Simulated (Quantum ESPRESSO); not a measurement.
# puckered GeS, 1 layer: a series in biaxial strain, part 3 of 7

Aim: how the results for puckered GeS, 1 layer change with biaxial strain.

Quantum ESPRESSO 7.5; plane-wave DFT, PBE, GBRV ultrasoft pseudopotentials.

So far. Step 2 (Relaxing cell and ions of the reference):  The last row is no step: it is a fresh SCF in the final cell with a new plane-wave basis, -0 meV from the row before. Step 3 (Relaxation with pw.x, -4 %): The relaxation lowers the energy by 14 meV an atom.

### 4. Self-consistent run, -4 %

The self-consistent run of this member.

m0.scf.in reads:

```
&control
  prefix = 'm0.scf'
  outdir = './out'
  pseudo_dir = './pseudo'
  calculation = 'scf'
  tprnfor = .true.
/
&system
  ibrav = 0
  nat = 4
  ntyp = 2
  ecutwfc = 40
  ecutrho = 200
  occupations = 'smearing'
  smearing = 'fd'
  degauss = 0.002
  nbnd = 24
/
&electrons
  conv_thr = 1e-09
  mixing_beta = 0.4
  electron_maxstep = 120
  mixing_mode = 'plain'
/
ATOMIC_SPECIES
  Ge  72.6300  ge_pbe_v1.4.uspp.F.UPF
  S   32.0600  s_pbe_v1.4.uspp.F.UPF
CELL_PARAMETERS angstrom
  4.33403351520000 0.00000000000000 0.00000000000000
  0.00000000000000 3.49477729152000 0.00000000000000
  0.00000000000000 0.00000000000000 17.44000000000000
ATOMIC_POSITIONS crystal
  Ge  0.057898810100 0.000000000000 0.425558540100
  S   0.442101189900 0.500000000000 0.437838551000
  S   0.942101189900 0.000000000000 0.562161449000
  Ge  0.557898810100 0.500000000000 0.574441459900
K_POINTS automatic
  8 8 1 0 0 0
```

Launch:

```bash
OMP_NUM_THREADS=1 mpirun -n 4 pw.x -nk 4 -in m0.scf.in > m0.scf.out
```

The log of the run:

```text
[banner, memory and clock lines left out]
Program PWSCF v.7.5 starts
[citation notice left out]

[...]
Message from routine setup:
[...]
bravais-lattice index     =            0
     lattice parameter (alat)  =       8.1901  a.u.
     unit-cell volume          =    1782.6039 (a.u.)^3
     number of atoms/cell      =            4
     number of atomic types    =            2
     number of electrons       =        40.00
     number of Kohn-Sham states=           24
     kinetic-energy cutoff     =      40.0000  Ry
     charge density cutoff     =     200.0000  Ry
     scf convergence threshold =      1.0E-09
     mixing beta               =       0.4000
     number of iterations used =            8  plain     mixing
     Exchange-correlation=  SLA  PW   PBX  PBC
                           (   1   4   3   4   0   0   0)

[...]
PseudoPot. # 1 for Ge read from file:
     ./pseudo/ge_pbe_v1.4.uspp.F.UPF
     Pseudo is Ultrasoft + core correction, Zval = 14.0
     Generated by new atomic code, or converted to UPF format
     Using radial grid of  873 points,  6 beta functions with:
                l(1) =   0
                l(2) =   0
                l(3) =   1
                l(4) =   1
                l(5) =   2
                l(6) =   2
     Q(r) pseudized with  8 coefficients,  rinner =    1.400   1.400   1.400
                                                       1.400   1.400

     PseudoPot. # 2 for S  read from file:
     ./pseudo/s_pbe_v1.4.uspp.F.UPF
     Pseudo is Ultrasoft + core correction, Zval =  6.0
     Generated by new atomic code, or converted to UPF format
     Using radial grid of  907 points,  6 beta functions with:
                l(1) =   0
                l(2) =   0
                l(3) =   1
                l(4) =   1
                l(5) =   2
                l(6) =   2
     Q(r) pseudized with  8 coefficients,  rinner =    1.300   1.300   1.300
                                                       1.300   1.300

     atomic species   valence    mass     pseudopotential
     Ge               14.00    72.63000     Ge( 1.00)
     S                 6.00    32.06000     S ( 1.00)

      4 Sym. Ops. (no inversion) found ( 2 have fractional translation)

[...]
number of k points=    25  Fermi-Dirac smearing, width (Ry)=  0.0020
[...]
Dense  grid:    85133 G-vectors     FFT dimensions: (  40,  30, 150)

     Smooth grid:    61015 G-vectors     FFT dimensions: (  36,  30, 135)

     Initial potential from superposition of free atoms

     starting charge      39.9982, renormalised to      40.0000

     negative rho (up, down):  2.367E-04 0.000E+00
     Starting wfcs are   26 randomized atomic wfcs

     per-process dynamical memory:    71.6 Mb

     Self-consistent Calculation

     iteration #  1     ecut=    40.00 Ry     beta= 0.40
     Davidson diagonalization with overlap
     ethr =  1.00E-02,  avg # of iterations =  2.7

     Threshold (ethr) on eigenvalues was too large:
     Diagonalizing with lowered threshold

     Davidson diagonalization with overlap
     ethr =  3.42E-04,  avg # of iterations =  2.2

     negative rho (up, down):  1.126E-04 0.000E+00

     total energy              =    -475.53386811 Ry
     estimated scf accuracy    <       0.13542107 Ry

     iteration #  2     ecut=    40.00 Ry     beta= 0.40
[...]
negative rho (up, down):  4.377E-05 0.000E+00

[...]
total energy              =    -475.55820494 Ry
     estimated scf accuracy    <       0.01421181 Ry

     iteration #  3     ecut=    40.00 Ry     beta= 0.40
[...]
negative rho (up, down):  7.438E-05 0.000E+00

[...]
total energy              =    -475.55866410 Ry
     estimated scf accuracy    <       0.00388430 Ry

     iteration #  4     ecut=    40.00 Ry     beta= 0.40
[...]
negative rho (up, down):  6.510E-05 0.000E+00

[...]
total energy              =    -475.55891143 Ry
     estimated scf accuracy    <       0.00020188 Ry

     iteration #  5     ecut=    40.00 Ry     beta= 0.40
[...]
negative rho (up, down):  5.510E-05 0.000E+00

[...]
total energy              =    -475.55894388 Ry
     estimated scf accuracy    <       0.00002783 Ry

     iteration #  6     ecut=    40.00 Ry     beta= 0.40
[...]
negative rho (up, down):  5.224E-05 0.000E+00

[...]
total energy              =    -475.55895108 Ry
     estimated scf accuracy    <       0.00000254 Ry

[...]
iteration #  9     ecut=    40.00 Ry     beta= 0.40
[...]
negative rho (up, down):  5.684E-05 0.000E+00

[...]
total energy              =    -475.55895170 Ry
     estimated scf accuracy    <       0.00000002 Ry

     iteration # 10     ecut=    40.00 Ry     beta= 0.40
[...]
negative rho (up, down):  5.791E-05 0.000E+00

[...]
total energy              =    -475.55895170 Ry
     estimated scf accuracy    <          2.9E-09 Ry

     iteration # 11     ecut=    40.00 Ry     beta= 0.40
[...]
negative rho (up, down):  5.860E-05 0.000E+00

[...]
total energy              =    -475.55895170 Ry
     estimated scf accuracy    <          1.3E-09 Ry

     iteration # 12     ecut=    40.00 Ry     beta= 0.40
[...]
negative rho (up, down):  5.970E-05 0.000E+00

[...]
End of self-consistent calculation

          k = 0.0000 0.0000 0.0000 (  7667 PWs)   bands (ev):

   -25.2549 -25.2464 -25.2390 -25.2366 -25.2103 -25.2012 -25.1966 -25.1924
   -25.1841 -25.1771 -15.4599 -13.6799  -8.5701  -5.9203  -5.5760  -4.9590
    -3.7518  -3.0581  -2.4415  -1.1885   0.3774   2.2164   2.9978   3.1057

          k = 0.0000 0.1550 0.0000 (  7639 PWs)   bands (ev):

   -25.2524 -25.2439 -25.2405 -25.2379 -25.2096 -25.2013 -25.1976 -25.1940
   -25.1831 -25.1766 -15.3195 -13.5909  -8.6890  -6.1779  -5.4785  -4.8587
    -4.1010  -3.1371  -2.5034  -1.2486   0.5139   2.5018   2.9378   3.2181

[...]
the Fermi energy is    -0.3057 ev

!    total energy              =    -475.55895170 Ry
     estimated scf accuracy    <          8.8E-11 Ry
     smearing contrib. (-TS)   =      -0.00000000 Ry
     internal energy E=F+TS    =    -475.55895170 Ry

     The total energy is F=E-TS. E is the sum of the following terms:
     one-electron contribution =   -1387.73109620 Ry
     hartree contribution      =     713.59321034 Ry
     xc contribution           =    -133.36488937 Ry
     ewald contribution        =     331.94382354 Ry

     convergence has been achieved in  12 iterations

     negative rho (up, down):  5.970E-05 0.000E+00

     Forces acting on atoms (cartesian axes, Ry/au):

     atom    1 type  1   force =    -0.00019335   -0.00000000    0.00010580
     atom    2 type  2   force =     0.00019335    0.00000000    0.00010259
     atom    3 type  2   force =     0.00019335    0.00000000   -0.00010259
     atom    4 type  1   force =    -0.00019335    0.00000000   -0.00010580

     Total force =     0.000439     Total SCF correction =     0.000035

[...]
```

It took 37 s on 4 MPI ranks of Arm Neoverse V1, shared host; peak memory 0.54 GiB; 2.5 min of CPU time.

This step gave:

| Item | Value |
| --- | --- |
| free energy | -6470.3092 eV |
| Fermi energy | -0.3057 eV |
| valence top, on the run's zero | -0.8604 eV |
| conduction bottom, on the run's zero | 0.3533 eV |
| gap by band count | 1.214 eV |

### 5. Potential by pp.x, -4 %

plot_num = 11 writes the bare and Hartree potential, from which vacuum levels or, in a crystal, the mean potential are read.

m0.pot.in reads:

```
&inputpp
  prefix = 'm0.scf'
  outdir = './out'
  filplot = 'm0.pot.dat'
  plot_num = 11
/
```

Launch:

```bash
OMP_NUM_THREADS=1 mpirun -n 4 pp.x -in m0.pot.in > m0.pot.out
```

The log of the run:

```text
[banner, memory and clock lines left out]
Program POST-PROC v.7.5 starts

          URL

     ./out/m0.scf.save/

     IMPORTANT: XC functional enforced from input :
     Exchange-correlation= PBE
                           (   1   4   3   4   0   0   0)
     Any further DFT definition will be discarded
     Please, verify this is what you really want

     negative rho (up, down):  5.970E-05 0.000E+00

     Calling punch_plot, plot_num =  11
     Writing data to file  m0.pot.dat
     Message from routine chdens:
     namelist plot not found or invalid, exiting
```

It took 1 s on 4 MPI ranks; peak memory 0.1 GiB; 3.8 s of CPU time.

This step gave:

| Property | Result |
| --- | --- |
| slope of the potential above | 7.40e-5 eV/Å |
| upper vacuum line continued to the top atoms, over the valence top | 4.654 eV |
| slope of the potential below | -5.50e-5 eV/Å |
| lower vacuum line continued to the bottom atoms, over the valence top | 4.654 eV |
| vacuum level at the upper face over the valence top of the mesh | 4.654 eV |
| vacuum level at the lower face over the valence top of the mesh | 4.654 eV |

Electrostatic potential energy of an electron; zero at the highest filled level of the SCF mesh. Potential energy, planar mean against z:

| z (Å) | potential energy, planar mean (eV) |
| --- | --- |
| 0 | 4.65 |
| 2 | 4.65 |
| 4 | 4.65 |
| 6 | 3.99 |
| 8 | -8.49 |
| 10 | -13.0 |
| 12 | 4.53 |
| 14 | 4.65 |
| 16 | 4.65 |

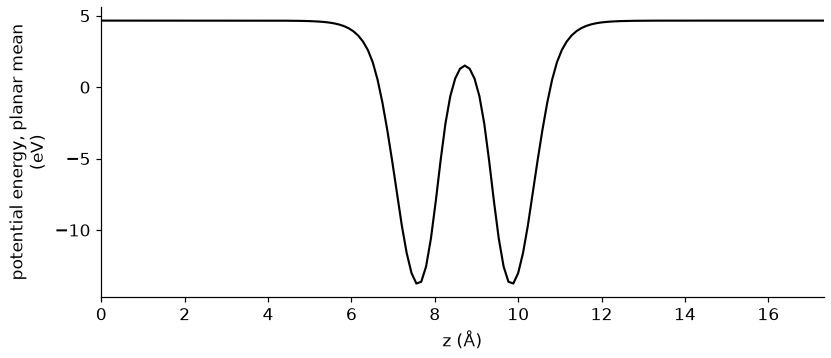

Potential energy, planar mean, plotted against z.

(Part 3 of 7 ends here.)

[Logs are printed without paths, hosts, clocks, repeated set-up lines and the standing remarks that a program may print on its own settings, such as how far it seeks lower states.]

[Hosts, paths, dates, database ids (printed as entryN), source tags and the programs' standing remarks are cut or masked in the printed files.]

[Maps of the electrostatic potential energy from the unnamed code leave out the sawtooth potential of an applied field or a dipole correction, so their vacuum need not be flat; planar profiles and work functions include it.]
